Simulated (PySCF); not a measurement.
# Geometry relaxation of CH6Cl2Si2

- system: CH6Cl2Si2, SMILES C[Si]([SiH3])(Cl)Cl
- method: PBE0-D3(BJ)/def2-SVP geometry optimisation, gas phase (PySCF 2.14.0)

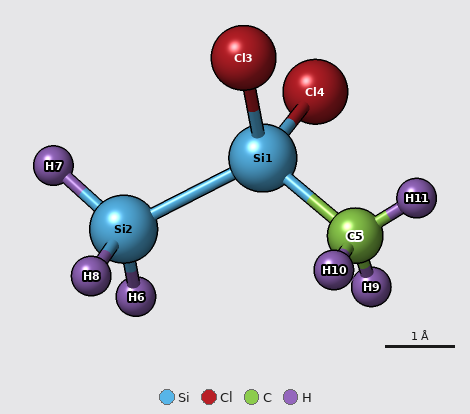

Figure 1. The structure as given in the input (ball-and-stick view, seen at a tilt; atoms are numbered from 1 in the order of the input). Bond lengths as drawn: Cl–Si 2.05 to 2.07 Å, C–H 1.06 to 1.10 Å, C–Si 1.88 Å, H–Si 1.45 to 1.46 Å and Si–Si 2.34 Å.

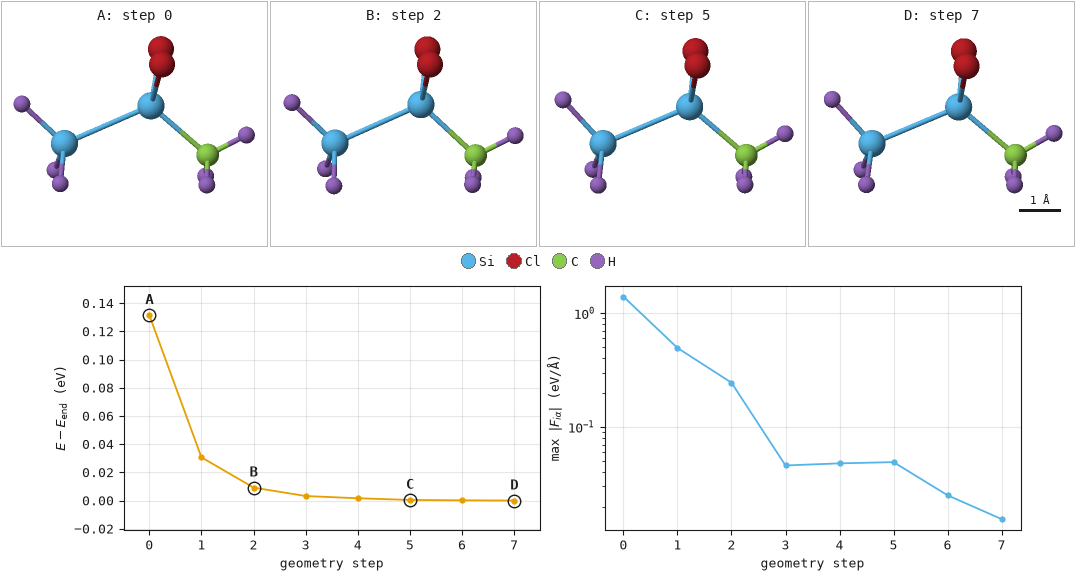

Figure 2. Frames of the relaxation (ball-and-stick view, seen on its broad side) above the curves, on which the letters mark them (steps are counted from 0).

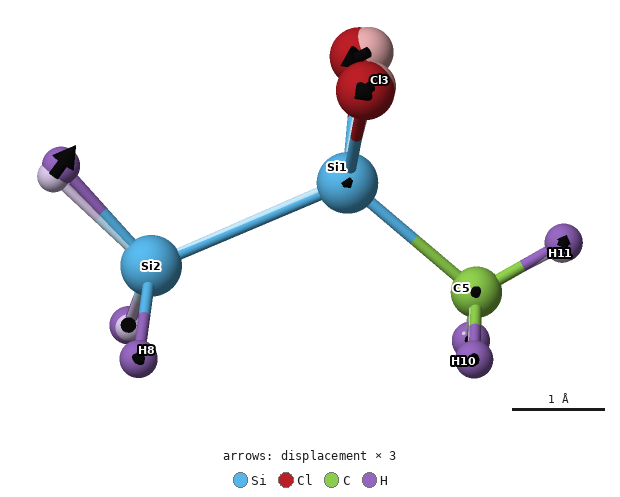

Figure 3. Start (faint) and end (solid) with the displacements as black arrows, magnified 3 times (ball-and-stick view, seen on its broad side). The two geometries are laid on each other by the best rigid fit. The energy falls by 0.132 eV in 7 geometry steps. The largest force component goes from 1.4 to 0.015 eV/Å. H7 moves most after the best rigid fit: 0.14 Å. By element the largest moves are H 0.14 Å, Cl 0.13 Å, Si 0.03 Å, C 0.03 Å. Among the contacts that change: C5–H9 1.057 → 1.101 Å, Si2–H8 1.455 → 1.495 Å, Si2–H6 1.458 → 1.495 Å, Si1–Cl3 2.046 → 2.076 Å. Among the angles that change: Si1–Si2–H7 113.2° → 108.7°, Si2–Si1–Cl4 111.6° → 107.5°, Cl3–Si1–Cl4 105.0° → 108.3°. (Atoms are counted from 1 in the order of the input.)

The input and output of the run follow.

The input
```
{"job": {"xc": "PBE0", "basis": "def2-SVP", "d3": "d3bj", "grid": 2, "kind": "geom", "shake": 0.01}, "charge": 0, "multiplicity": 1}
Si     0.338880     0.653484    -0.124035
Si    -1.893192    -0.050832    -0.013682
Cl     0.675325     2.124641     1.257452
Cl     0.774637     1.522054    -1.947779
C      1.618093    -0.693229     0.137331
H     -2.160676    -1.037289    -1.053676
H     -2.845724     1.037948    -0.175613
H     -2.130273    -0.676279     1.278099
H      1.535963    -1.458995    -0.586325
H      1.495646    -1.157271     1.130381
H      2.624007    -0.292731     0.108147
```

The first line tells a small driver script what to run in PySCF; the rest is the geometry in Å.

Launch command:
```bash
OMP_NUM_THREADS=1 python <driver script> task.json out
```

The program's output
```
step   0  E = -1540.12279780  max force = 0.027210
step   1  E = -1540.12650539  max force = 0.009639
step   2  E = -1540.12729293  max force = 0.004767
step   3  E = -1540.12751359  max force = 0.000892
step   4  E = -1540.12757197  max force = 0.000931
step   5  E = -1540.12761541  max force = 0.000955
step   6  E = -1540.12762541  max force = 0.000488
step   7  E = -1540.12763155  max force = 0.000301
optimisation converged
```

Trajectory as extended XYZ (Å, eV, eV/Å), 8 frames, from step=0 to step=7
```
11
Properties=species:S:1:pos:R:3:forces:R:3 step=0 energy=-41908.87597
Si    0.3389    0.6535   -0.1240    0.4220  -0.4411  -0.2459
Si   -1.8932   -0.0508   -0.0137    0.5314   0.2038  -0.1374
Cl    0.6753    2.1246    1.2574   -0.0436   0.3376   0.5232
Cl    0.7746    1.5220   -1.9478   -0.1506   0.0099  -0.2989
C     1.6181   -0.6932    0.1373   -0.5640   0.8028   1.3992
H    -2.1607   -1.0373   -1.0537   -0.0328  -0.5081  -0.5406
H    -2.8457    1.0379   -0.1756   -0.3491   0.6572  -0.0872
H    -2.1303   -0.6763    1.2781   -0.0471  -0.3396   0.7427
H     1.5360   -1.4590   -0.5863   -0.1770  -1.1579  -1.2230
H     1.4956   -1.1573    1.1304   -0.1015   0.0440  -0.0066
H     2.6240   -0.2927    0.1081    0.5123   0.3914  -0.1254
11
Properties=species:S:1:pos:R:3:forces:R:3 step=1 energy=-41908.97686
Si    0.4660    0.6402   -0.1744   -0.3861  -0.0550   0.4956
Si   -1.8242    0.1483   -0.1802    0.0885   0.0374  -0.0278
Cl    0.7870    2.1123    1.2737   -0.0029  -0.1028  -0.2398
Cl    1.0197    1.3537   -2.0332    0.1221  -0.0094   0.0090
C     1.4635   -0.8508    0.3289    0.3334   0.1111  -0.3257
H    -2.1012   -0.8482   -1.2596   -0.0243  -0.0024  -0.0077
H    -2.6697    1.3607   -0.3786    0.0151   0.0162  -0.0119
H    -2.1347   -0.4744    1.1426   -0.0415  -0.0009   0.0205
H     1.3443   -1.6650   -0.4017   -0.0148  -0.0017  -0.0268
H     1.1719   -1.2209    1.3199   -0.1164   0.0762   0.0914
H     2.5286   -0.5716    0.3624    0.0270  -0.0686   0.0233
11
Properties=species:S:1:pos:R:3:forces:R:3 step=2 energy=-41908.99829
Si    0.4512    0.6229   -0.1527   -0.1296  -0.0283   0.2451
Si   -1.8386    0.1477   -0.1772    0.0199  -0.0160  -0.0010
Cl    0.7771    2.1120    1.2648   -0.0186  -0.0468  -0.0935
Cl    1.0279    1.3321   -2.0070    0.0522   0.0218  -0.0621
C     1.4875   -0.8491    0.3206    0.1561   0.0385  -0.1138
H    -2.1229   -0.8461   -1.2581   -0.0064   0.0059   0.0031
H    -2.6610    1.3738   -0.3907    0.0294   0.0173  -0.0090
H    -2.1818   -0.4646    1.1441   -0.0255   0.0103  -0.0038
H     1.3681   -1.6616   -0.4129   -0.0255   0.0037   0.0094
H     1.1915   -1.2151    1.3147   -0.0253   0.0014   0.0160
H     2.5523   -0.5676    0.3542   -0.0266  -0.0079   0.0095
11
Properties=species:S:1:pos:R:3:forces:R:3 step=3 energy=-41909.00429
Si    0.4397    0.6056   -0.1337    0.0294  -0.0197   0.0338
Si   -1.8499    0.1454   -0.1746   -0.0158  -0.0240   0.0014
Cl    0.7585    2.1079    1.2619   -0.0142   0.0046   0.0141
Cl    1.0269    1.3162   -1.9894   -0.0087   0.0155  -0.0459
C     1.5085   -0.8495    0.3168   -0.0002  -0.0006   0.0182
H    -2.1411   -0.8446   -1.2567   -0.0004   0.0018   0.0025
H    -2.6371    1.3910   -0.4069    0.0206   0.0150  -0.0079
H    -2.2307   -0.4506    1.1439   -0.0105   0.0113  -0.0077
H     1.3884   -1.6592   -0.4193   -0.0117   0.0014   0.0066
H     1.2193   -1.2223    1.3118    0.0195  -0.0226  -0.0117
H     2.5688   -0.5556    0.3458   -0.0082   0.0173  -0.0034
11
Properties=species:S:1:pos:R:3:forces:R:3 step=4 energy=-41909.00588
Si    0.4357    0.5959   -0.1240    0.0479  -0.0168  -0.0285
Si   -1.8553    0.1445   -0.1748   -0.0132  -0.0118  -0.0026
Cl    0.7456    2.1030    1.2665   -0.0059   0.0127   0.0349
Cl    1.0182    1.3098   -1.9832   -0.0222   0.0034  -0.0139
C     1.5189   -0.8513    0.3177   -0.0326  -0.0046   0.0403
H    -2.1503   -0.8442   -1.2567    0.0004  -0.0005   0.0020
H    -2.6179    1.4030   -0.4204    0.0111   0.0078  -0.0071
H    -2.2590   -0.4385    1.1421   -0.0059   0.0083  -0.0041
H     1.3995   -1.6587   -0.4209   -0.0001   0.0015  -0.0014
H     1.2400   -1.2329    1.3124    0.0196  -0.0122  -0.0121
H     2.5759   -0.5464    0.3410    0.0010   0.0122  -0.0075
11
Properties=species:S:1:pos:R:3:forces:R:3 step=5 energy=-41909.00706
Si    0.4323    0.5837   -0.1126    0.0235  -0.0059  -0.0491
Si   -1.8612    0.1449   -0.1771    0.0003   0.0048  -0.0042
Cl    0.7303    2.0929    1.2788    0.0039   0.0067   0.0293
Cl    1.0021    1.3032   -1.9761   -0.0182  -0.0062   0.0181
C     1.5304   -0.8546    0.3206   -0.0279  -0.0042   0.0253
H    -2.1602   -0.8444   -1.2570    0.0009  -0.0031   0.0012
H    -2.5921    1.4185   -0.4425   -0.0010  -0.0013  -0.0059
H    -2.2947   -0.4188    1.1382   -0.0024   0.0041   0.0009
H     1.4137   -1.6584   -0.4222    0.0090   0.0008  -0.0061
H     1.2675   -1.2479    1.3147    0.0063   0.0042  -0.0028
H     2.5833   -0.5348    0.3349    0.0057  -0.0001  -0.0068
11
Properties=species:S:1:pos:R:3:forces:R:3 step=6 energy=-41909.00734
Si    0.4319    0.5800   -0.1090    0.0024   0.0002  -0.0251
Si   -1.8627    0.1463   -0.1792    0.0042   0.0067  -0.0016
Cl    0.7272    2.0862    1.2875    0.0046  -0.0010   0.0131
Cl    0.9957    1.3028   -1.9727   -0.0068  -0.0026   0.0161
C     1.5332   -0.8563    0.3219   -0.0096  -0.0031   0.0029
H    -2.1618   -0.8456   -1.2566    0.0014  -0.0034   0.0010
H    -2.5842    1.4233   -0.4545   -0.0031  -0.0028  -0.0051
H    -2.3068   -0.4087    1.1362   -0.0014   0.0029   0.0014
H     1.4185   -1.6588   -0.4227    0.0062  -0.0004  -0.0023
H     1.2754   -1.2526    1.3159   -0.0008   0.0063   0.0021
H     2.5849   -0.5322    0.3330    0.0030  -0.0028  -0.0024
11
Properties=species:S:1:pos:R:3:forces:R:3 step=7 energy=-41909.00750
Si    0.4320    0.5780   -0.1067   -0.0108   0.0044   0.0050
Si   -1.8633    0.1485   -0.1818    0.0032   0.0039   0.0008
Cl    0.7274    2.0786    1.2973    0.0024  -0.0063  -0.0027
Cl    0.9927    1.3055   -1.9684    0.0045   0.0040   0.0054
C     1.5338   -0.8582    0.3225    0.0065  -0.0027  -0.0155
H    -2.1603   -0.8483   -1.2553    0.0016  -0.0030   0.0011
H    -2.5802    1.4258   -0.4678   -0.0022  -0.0023  -0.0041
H    -2.3153   -0.3978    1.1345   -0.0004   0.0024   0.0009
H     1.4212   -1.6599   -0.4234    0.0001  -0.0017   0.0026
H     1.2780   -1.2554    1.3165   -0.0045   0.0036   0.0042
H     2.5852   -0.5325    0.3324   -0.0006  -0.0021   0.0023
```

Summary

- outcome: converged
- total energy: −1540.127632 hartree
- dipole moment: 2.09 D
- point group: C1
- hardware: 1 CPU thread, shared host
- wall time: 78 s
- peak memory: 0.6 GiB

Hardware used: one thread of Intel Xeon Platinum 8259CL. The machine was shared with other jobs.
